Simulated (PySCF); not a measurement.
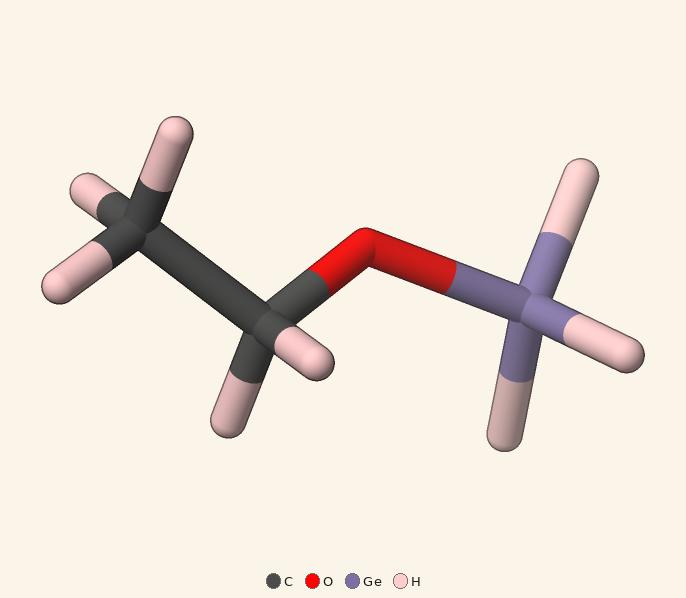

Computed geometry: GFN2-xTB optimisation. No frequency run is at hand to confirm it as a minimum. Level of theory: PBE0/def2-SVPD, gas phase (PySCF 2.14.0). Excitations: vertical, linear response.

Computed properties:

The species is C2H8GeO (`CC[O][GeH3]`).
- dipole moment: 1.00 D
- HOMO energy (Kohn–Sham orbital): −7.71 eV
- LUMO energy (Kohn–Sham orbital): 0.21 eV
- HOMO–LUMO gap: 7.92 eV
- mean static polarisability: 60.4 bohr³
- lowest vertical singlet excitation: 6.48 eV
- its oscillator strength: 0.000
- brightest of the 8 lowest singlets: 8.35 eV
- its oscillator strength: 0.07

The geometry is semi-empirical. Around Ge such bond lengths and angles can be off by a tenth of an ångström or more and by several degrees, and values that hang on the shape move with them.

The TDDFT PBE0/def2-SVPD run behind this (12 atoms in its input) took 18 s of wall time on one thread (processor not recorded).
